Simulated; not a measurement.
## C₃H₈O₂: geometry relaxation

- system: C₃H₈O₂, SMILES COCCO
- method: RKS LDA/def2-SVP

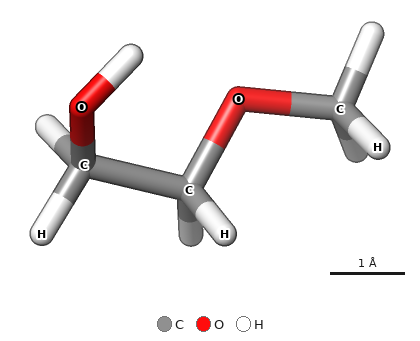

The structure as given in the input (stick view, seen at a tilt). Bond lengths as drawn: C–C 1.52 Å, C–H 1.11 to 1.12 Å, C–O 1.41 to 1.42 Å and H–O 0.98 Å.

The input
```yaml
crystal:
  periodic: [false, false, false]
  atoms:
    - { symbol: C, position_ang: [2.17473398, 0.35104944, 0.23044465] }
    - { symbol: O, position_ang: [0.80822713, 0.5134663, -0.06117395] }
    - { symbol: C, position_ang: [0.15384328, -0.69282973, -0.41653721] }
    - { symbol: C, position_ang: [-1.32664389, -0.36119583, -0.52991039] }
    - { symbol: O, position_ang: [-1.81933267, 0.17346769, 0.67917945] }
    - { symbol: H, position_ang: [2.74818156, -0.03189591, -0.64896966] }
    - { symbol: H, position_ang: [2.58243874, 1.34240451, 0.50979879] }
    - { symbol: H, position_ang: [2.34344604, -0.35651859, 1.07928768] }
    - { symbol: H, position_ang: [0.55338613, -1.10446349, -1.37783755] }
    - { symbol: H, position_ang: [0.3102148, -1.46652664, 0.37670831] }
    - { symbol: H, position_ang: [-1.4688071, 0.3393724, -1.39224352] }
    - { symbol: H, position_ang: [-1.89909402, -1.28487433, -0.75913767] }
    - { symbol: H, position_ang: [-1.15748399, 0.84877416, 0.93121106] }
basis:
  gaussian: { orbitals: def2-SVP }
hamiltonian:
  xc: lda
relax:
  f_tol: 0.004
  max_steps: 150
```

Run on 4 threads of AMD EPYC (Zen 3), 189 GiB of memory available, shared host.

Command:
```bash
dft run input.yaml --threads 4 --pin off --max-ram 10240MiB --backend cpu --events-out ev --progress --plain --runs-dir out
```

Log
```
The last accepted step is kept in [file] (removed where the run ends without a failure and the disk answers)
Engine: dft, x86_64-unknown-linux-gnu
Functional definition: SPW92
  exchange = slater_x
  correlation = pw_c
1224 factors; their error is unknown
mean field evaluation 1: about -7259.4614 eV, gradient 6.6e1 eV
mean field evaluation 2: about -7244.7792 eV, gradient 1.1e2 eV
mean field evaluation 4: about -7269.4644 eV, gradient 6.6e0 eV
mean field evaluation 8: about -7269.5505 eV, gradient 1.3e-1 eV
mean field evaluation 16: about -7269.4962 eV, gradient 2.6e-4 eV
mean field -7269.49624971 eV, -267.1490597353 hartree, gradient 1.6e-5 eV, S^2 0.000000; 0 other end points of the search recorded, 0 dependent functions left out
the calculation of the forces begins
reference -7269.49627931 eV, -267.1490608233 hartree; 21, 21 occupied and 89, 89 virtual orbitals, 1224 factors
relax step   1: F+E_penalty+E_count = -7269.49624971 eV  Δ(F+E_penalty+E_count) = +0.000e0 eV  max|allowed force component| = 7.693e-1 eV/Å  Δτ_max = 0.0000 Å  (28 SCF iters, accepted)
these checks for a lower state are left out or cut short: starts, cluster_reference, orbital_swaps, neighbouring_geometries, increment
1224 factors; their error is unknown
mean field -7269.52910696 eV, -267.1502672169 hartree, gradient 1.2e-5 eV, S^2 0.000000; 0 other end points of the search recorded, 0 dependent functions left out
the calculation of the forces begins
reference -7269.52913636 eV, -267.1502682974 hartree; 21, 21 occupied and 89, 89 virtual orbitals, 1224 factors
relax step   2: F+E_penalty+E_count = -7269.52910696 eV  Δ(F+E_penalty+E_count) = -3.286e-2 eV  max|allowed force component| = 4.024e-1 eV/Å  Δτ_max = 0.0650 Å  (30 SCF iters, accepted)
these checks for a lower state are left out or cut short: starts, cluster_reference, orbital_swaps, neighbouring_geometries, increment
1224 factors; their error is unknown
mean field evaluation 32: about -7269.5377 eV, gradient 1.1e-5 eV
mean field -7269.53769521 eV, -267.1505828294 hartree, gradient 1.1e-5 eV, S^2 0.000000; 0 other end points of the search recorded, 0 dependent functions left out
the calculation of the forces begins
reference -7269.53772448 eV, -267.1505839050 hartree; 21, 21 occupied and 89, 89 virtual orbitals, 1224 factors
relax step   3: F+E_penalty+E_count = -7269.53769521 eV  Δ(F+E_penalty+E_count) = -8.588e-3 eV  max|allowed force component| = 4.121e-2 eV/Å  Δτ_max = 0.0533 Å  (30 SCF iters, accepted)
these checks for a lower state are left out or cut short: starts, cluster_reference, orbital_swaps, neighbouring_geometries, increment
1224 factors; their error is unknown
mean field -7269.53846707 eV, -267.1506111947 hartree, gradient 1.1e-5 eV, S^2 0.000000; 0 other end points of the search recorded, 0 dependent functions left out
the calculation of the forces begins
reference -7269.53849632 eV, -267.1506122697 hartree; 21, 21 occupied and 89, 89 virtual orbitals, 1224 factors
relax step   4: F+E_penalty+E_count = -7269.53846707 eV  Δ(F+E_penalty+E_count) = -7.719e-4 eV  max|allowed force component| = 3.200e-2 eV/Å  Δτ_max = 0.0142 Å  (31 SCF iters, accepted)
these checks for a lower state are left out or cut short: starts, cluster_reference, orbital_swaps, neighbouring_geometries, increment
1224 factors; their error is unknown
mean field -7269.53883113 eV, -267.1506245736 hartree, gradient 1.1e-5 eV, S^2 0.000000; 0 other end points of the search recorded, 0 dependent functions left out
the calculation of the forces begins
reference -7269.53886038 eV, -267.1506256485 hartree; 21, 21 occupied and 89, 89 virtual orbitals, 1224 factors
relax step   5: F+E_penalty+E_count = -7269.53883113 eV  Δ(F+E_penalty+E_count) = -3.641e-4 eV  max|allowed force component| = 6.678e-2 eV/Å  Δτ_max = 0.0245 Å  (31 SCF iters, accepted)
these checks for a lower state are left out or cut short: starts, cluster_reference, orbital_swaps, neighbouring_geometries, increment
1224 factors; their error is unknown
mean field -7269.53890242 eV, -267.1506271936 hartree, gradient 1.1e-5 eV, S^2 0.000000; 0 other end points of the search recorded, 0 dependent functions left out
the calculation of the forces begins
reference -7269.53893166 eV, -267.1506282681 hartree; 21, 21 occupied and 89, 89 virtual orbitals, 1224 factors
relax step   6: F+E_penalty+E_count = -7269.53890242 eV  Δ(F+E_penalty+E_count) = -7.129e-5 eV  max|allowed force component| = 5.538e-2 eV/Å  Δτ_max = 0.0075 Å  (31 SCF iters, accepted)
these checks for a lower state are left out or cut short: starts, cluster_reference, orbital_swaps, neighbouring_geometries, increment
1224 factors; their error is unknown
mean field -7269.53899219 eV, -267.1506304926 hartree, gradient 5.8e-6 eV, S^2 0.000000; 0 other end points of the search recorded, 0 dependent functions left out
the calculation of the forces begins
reference -7269.53902144 eV, -267.1506315673 hartree; 21, 21 occupied and 89, 89 virtual orbitals, 1224 factors
relax step   7: F+E_penalty+E_count = -7269.53899219 eV  Δ(F+E_penalty+E_count) = -8.977e-5 eV  max|allowed force component| = 4.570e-3 eV/Å  Δτ_max = 0.0033 Å  (23 SCF iters, accepted)
these checks for a lower state are left out or cut short: starts, cluster_reference, orbital_swaps, neighbouring_geometries, increment
1224 factors; their error is unknown
mean field evaluation 64: about -7269.5390 eV, gradient 1.8e-4 eV
mean field -7269.53899518 eV, -267.1506306023 hartree, gradient 2.4e-5 eV, S^2 0.000000; 0 other end points of the search recorded, 0 dependent functions left out
the calculation of the forces begins
reference -7269.53902442 eV, -267.1506316771 hartree; 21, 21 occupied and 89, 89 virtual orbitals, 1224 factors
relax step   8: F+E_penalty+E_count = -7269.53899518 eV  Δ(F+E_penalty+E_count) = -2.985e-6 eV  max|allowed force component| = 2.001e-3 eV/Å  Δτ_max = 0.0010 Å  (22 SCF iters, accepted)
```

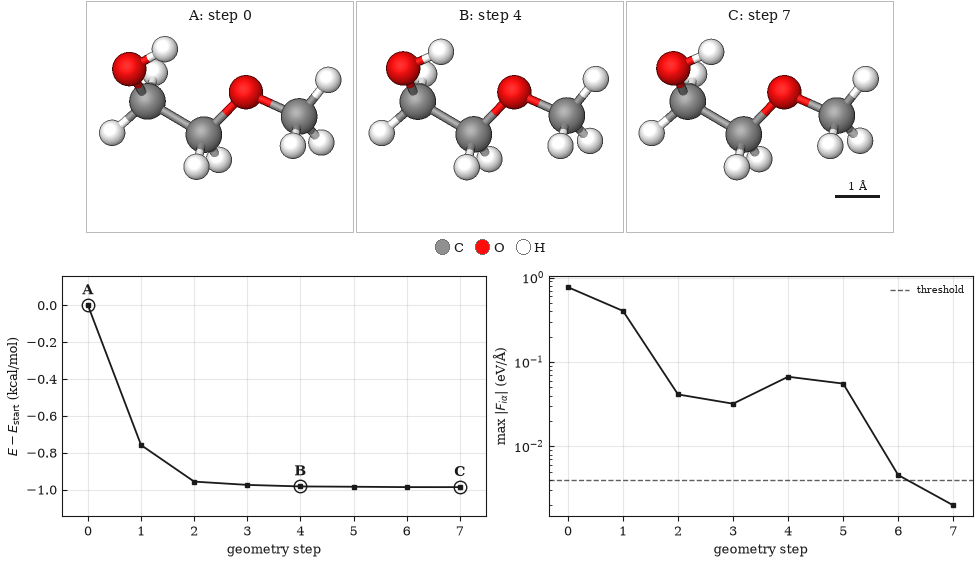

Frames of the relaxation (ball-and-stick view, seen at a tilt) above the curves, on which the letters mark them (the first geometry is step 0 here and step 1 in the log).

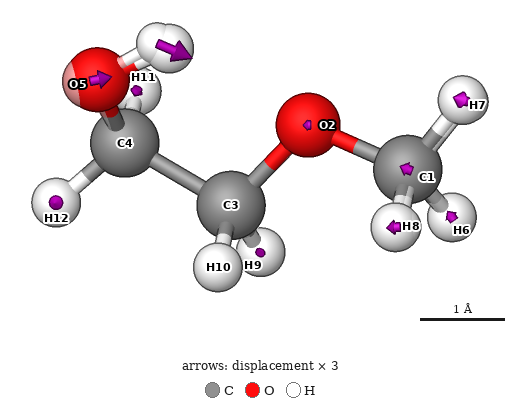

Start (faint) and end (solid) with the displacements as pink arrows, magnified 3 times (ball-and-stick view, seen at a tilt). The two geometries are laid on each other by the best rigid fit. Over 7 geometry steps the energy falls by 0.99 kcal/mol. The largest force component goes from 0.77 to 0.002 eV/Å. The largest move after the best rigid fit is that of H13, 0.16 Å. Largest moves by element: H 0.16 Å, O 0.09 Å, C 0.06 Å. Distances before and after: C1–O2 1.407 → 1.386 Å, O2–C3 1.418 → 1.397 Å, C3–C4 1.521 → 1.505 Å, O5–H13 0.979 → 0.983 Å. (Atoms are counted from 1 in the order of the input.)

```
1224 factors; their error is unknown
mean field -7269.53899518 eV, -267.1506306023 hartree, gradient 2.4e-5 eV, S^2 0.000000; 1 other end points of the search recorded, 0 dependent functions left out
the calculation of the forces begins
reference -7269.53902442 eV, -267.1506316771 hartree; 21, 21 occupied and 89, 89 virtual orbitals, 1224 factors
Total energy: -7269.53902442 eV, -267.1506316771 hartree
Atom 0 at     2.120473     0.354656     0.242739 Å, force     0.000743    -0.001100     0.000186 eV/Å
Atom 1 at     0.775223     0.502501    -0.055595 Å, force    -0.001545     0.000124    -0.001349 eV/Å
Atom 2 at     0.148982    -0.689140    -0.428207 Å, force     0.001065    -0.002001     0.001371 eV/Å
Atom 3 at    -1.317678    -0.364421    -0.522414 Å, force     0.000644     0.001936    -0.000821 eV/Å
Atom 4 at    -1.738370     0.220578     0.664070 Å, force     0.000233     0.000503     0.000362 eV/Å
Atom 5 at     2.708835    -0.002714    -0.641234 Å, force    -0.000053     0.000269     0.000244 eV/Å
Atom 6 at     2.524369     1.340231     0.554337 Å, force    -0.000294     0.000131     0.000062 eV/Å
Atom 7 at     2.288123    -0.379079     1.073811 Å, force    -0.000329     0.000076    -0.000183 eV/Å
Atom 8 at     0.556634    -1.084696    -1.396025 Å, force    -0.000163     0.000483     0.000089 eV/Å
Atom 9 at     0.318315    -1.471696     0.359778 Å, force     0.000674     0.000516     0.000069 eV/Å
Atom 10 at    -1.474769     0.302848    -1.413629 Å, force    -0.000827     0.000105     0.000233 eV/Å
Atom 11 at    -1.902432    -1.294297    -0.706153 Å, force     0.000349     0.000258     0.000336 eV/Å
Atom 12 at    -1.004595     0.835460     0.889345 Å, force    -0.000496    -0.001300    -0.000600 eV/Å
Dipole moment:     0.481660    -0.116510    -0.131800 e Å
```

Trajectory as extended XYZ (Å, eV, eV/Å), 8 frames, from step=1 to step=8
```
13
Properties=species:S:1:pos:R:3:forces:R:3 step=1 energy=-7269.49625
C     2.1747    0.3510    0.2304   -0.7470   0.0561  -0.1593
O     0.8082    0.5135   -0.0612    0.1805  -0.6174   0.0017
C     0.1538   -0.6928   -0.4165   -0.1528   0.7693   0.1676
C    -1.3266   -0.3612   -0.5299    0.2355   0.1731   0.6750
O    -1.8193    0.1735    0.6792    0.2918  -0.3432  -0.6449
H     2.7482   -0.0319   -0.6490    0.0095  -0.0267  -0.0602
H     2.5824    1.3424    0.5098    0.0231   0.0490   0.0136
H     2.3434   -0.3565    1.0793   -0.0172  -0.0522   0.0464
H     0.5534   -1.1045   -1.3778    0.0230  -0.0123  -0.0685
H     0.3102   -1.4665    0.3767    0.0102  -0.0294   0.0881
H    -1.4688    0.3394   -1.3922    0.0235   0.0446  -0.0390
H    -1.8991   -1.2849   -0.7591   -0.0181  -0.0659  -0.0206
H    -1.1575    0.8488    0.9312    0.1380   0.0552   0.0002
13
Properties=species:S:1:pos:R:3:forces:R:3 step=2 energy=-7269.52911
C     2.1439    0.3510    0.2311   -0.3620   0.1006  -0.0666
O     0.7886    0.5126   -0.0590    0.1297  -0.3469   0.0005
C     0.1539   -0.6898   -0.4165   -0.0822   0.3863   0.0261
C    -1.3146   -0.3625   -0.5295    0.0612   0.0780   0.4024
O    -1.7775    0.1784    0.6749    0.0873  -0.1296  -0.2909
H     2.7161   -0.0305   -0.6517    0.0171  -0.0124  -0.0160
H     2.5541    1.3415    0.5153    0.0368   0.0032   0.0099
H     2.3091   -0.3632    1.0772    0.0073  -0.0247   0.0190
H     0.5587   -1.0980   -1.3791    0.0403  -0.0142  -0.0133
H     0.3117   -1.4604    0.3825    0.0106  -0.0277   0.0232
H    -1.4540    0.3392   -1.3932   -0.0047   0.0010  -0.0506
H    -1.8926   -1.2867   -0.7504   -0.0147  -0.0133  -0.0279
H    -1.0944    0.8386    0.9193    0.0732  -0.0005  -0.0156
13
Properties=species:S:1:pos:R:3:forces:R:3 step=3 energy=-7269.53769
C     2.1245    0.3532    0.2346   -0.0246   0.0327   0.0031
O     0.7779    0.5081   -0.0554    0.0135  -0.0093   0.0053
C     0.1517   -0.6851   -0.4205    0.0137  -0.0216  -0.0022
C    -1.3121   -0.3641   -0.5249   -0.0412   0.0390   0.0187
O    -1.7536    0.1935    0.6678    0.0075   0.0331   0.0223
H     2.7002   -0.0237   -0.6494    0.0125   0.0015   0.0023
H     2.5388    1.3405    0.5271    0.0061  -0.0086   0.0015
H     2.2913   -0.3693    1.0753    0.0114  -0.0031   0.0037
H     0.5653   -1.0895   -1.3826   -0.0028  -0.0012   0.0053
H     0.3134   -1.4598    0.3763    0.0124  -0.0225  -0.0030
H    -1.4548    0.3254   -1.4004   -0.0222  -0.0089  -0.0298
H    -1.8963   -1.2884   -0.7344    0.0140  -0.0068  -0.0137
H    -1.0433    0.8296    0.9073   -0.0003  -0.0243  -0.0134
13
Properties=species:S:1:pos:R:3:forces:R:3 step=4 energy=-7269.53847
C     2.1223    0.3542    0.2374    0.0170   0.0037   0.0056
O     0.7765    0.5054   -0.0543    0.0030   0.0100   0.0047
C     0.1505   -0.6867   -0.4225    0.0128  -0.0320  -0.0032
C    -1.3139   -0.3633   -0.5241   -0.0291   0.0161  -0.0074
O    -1.7480    0.2024    0.6670   -0.0190   0.0118   0.0096
H     2.7022   -0.0178   -0.6465    0.0027   0.0040   0.0040
H     2.5344    1.3410    0.5343   -0.0015  -0.0012   0.0014
H     2.2915   -0.3710    1.0758    0.0023   0.0016  -0.0012
H     0.5626   -1.0884   -1.3864   -0.0029   0.0041   0.0015
H     0.3148   -1.4655    0.3706    0.0016  -0.0001  -0.0081
H    -1.4620    0.3186   -1.4059   -0.0063  -0.0099  -0.0005
H    -1.8977   -1.2895   -0.7268    0.0039  -0.0045  -0.0009
H    -1.0301    0.8308    0.9025    0.0156  -0.0035  -0.0055
13
Properties=species:S:1:pos:R:3:forces:R:3 step=5 energy=-7269.53883
C     2.1208    0.3549    0.2423    0.0288  -0.0150   0.0036
O     0.7754    0.5019   -0.0530   -0.0153   0.0105  -0.0044
C     0.1487   -0.6888   -0.4271    0.0076  -0.0220   0.0049
C    -1.3177   -0.3640   -0.5227    0.0027   0.0050  -0.0197
O    -1.7411    0.2178    0.6642    0.0627   0.0612   0.0271
H     2.7075   -0.0060   -0.6417   -0.0074   0.0036   0.0033
H     2.5270    1.3411    0.5493   -0.0070   0.0016  -0.0001
H     2.2918   -0.3759    1.0756   -0.0063   0.0025  -0.0043
H     0.5576   -1.0846   -1.3945   -0.0028   0.0067   0.0004
H     0.3167   -1.4731    0.3600   -0.0003   0.0099  -0.0018
H    -1.4736    0.3049   -1.4134    0.0023  -0.0016   0.0113
H    -1.9018   -1.2936   -0.7108    0.0018   0.0024   0.0084
H    -1.0081    0.8357    0.8927   -0.0668  -0.0649  -0.0286
13
Properties=species:S:1:pos:R:3:forces:R:3 step=6 energy=-7269.53890
C     2.1203    0.3548    0.2436    0.0146  -0.0058   0.0015
O     0.7751    0.5013   -0.0540   -0.0092   0.0071  -0.0039
C     0.1486   -0.6895   -0.4286   -0.0008  -0.0050   0.0029
C    -1.3183   -0.3641   -0.5222    0.0035  -0.0066  -0.0129
O    -1.7375    0.2236    0.6633   -0.0551  -0.0499  -0.0158
H     2.7091   -0.0017   -0.6406   -0.0037   0.0008   0.0011
H     2.5236    1.3407    0.5551   -0.0028  -0.0006  -0.0003
H     2.2899   -0.3787    1.0746   -0.0039   0.0004  -0.0022
H     0.5561   -1.0835   -1.3971   -0.0015   0.0009   0.0008
H     0.3180   -1.4737    0.3578    0.0010   0.0023   0.0013
H    -1.4762    0.3010   -1.4150    0.0009   0.0013   0.0045
H    -1.9032   -1.2944   -0.7039    0.0015   0.0040   0.0024
H    -1.0024    0.8344    0.8880    0.0554   0.0512   0.0204
13
Properties=species:S:1:pos:R:3:forces:R:3 step=7 energy=-7269.53899
C     2.1204    0.3547    0.2426    0.0046  -0.0012   0.0009
O     0.7751    0.5021   -0.0551   -0.0005   0.0035   0.0004
C     0.1489   -0.6894   -0.4278   -0.0018   0.0002  -0.0023
C    -1.3176   -0.3641   -0.5226    0.0007  -0.0035  -0.0004
O    -1.7387    0.2205    0.6638   -0.0024  -0.0012   0.0005
H     2.7085   -0.0031   -0.6414   -0.0005   0.0003   0.0001
H     2.5244    1.3405    0.5534   -0.0005   0.0000   0.0002
H     2.2889   -0.3785    1.0741   -0.0012   0.0000  -0.0004
H     0.5568   -1.0847   -1.3956    0.0000  -0.0004  -0.0002
H     0.3181   -1.4721    0.3600   -0.0010   0.0010  -0.0002
H    -1.4745    0.3034   -1.4138    0.0016  -0.0004   0.0017
H    -1.9023   -1.2939   -0.7068   -0.0010   0.0001   0.0003
H    -1.0048    0.8348    0.8901    0.0021   0.0016  -0.0006
13
Properties=species:S:1:pos:R:3:forces:R:3 step=8 energy=-7269.53899
C     2.1205    0.3547    0.2427    0.0007  -0.0011   0.0002
O     0.7752    0.5025   -0.0556   -0.0015   0.0001  -0.0013
C     0.1490   -0.6891   -0.4282    0.0011  -0.0020   0.0014
C    -1.3177   -0.3644   -0.5224    0.0006   0.0019  -0.0008
O    -1.7384    0.2206    0.6641    0.0002   0.0005   0.0004
H     2.7088   -0.0027   -0.6412   -0.0001   0.0003   0.0002
H     2.5244    1.3402    0.5543   -0.0003   0.0001   0.0001
H     2.2881   -0.3791    1.0738   -0.0003   0.0001  -0.0002
H     0.5566   -1.0847   -1.3960   -0.0002   0.0005   0.0001
H     0.3183   -1.4717    0.3598    0.0007   0.0005   0.0001
H    -1.4748    0.3028   -1.4136   -0.0008   0.0001   0.0002
H    -1.9024   -1.2943   -0.7062    0.0003   0.0003   0.0003
H    -1.0046    0.8355    0.8893   -0.0005  -0.0013  -0.0006
```

Key numbers

- outcome: converged
- total energy: −7269.5390 eV
- SCF solution under orbital rotations: stable
- largest force (length of the vector) at the end: 0.003 eV/Å
- wall time: 40 s (CPU time 52 s)
- peak memory: 0.15 GiB
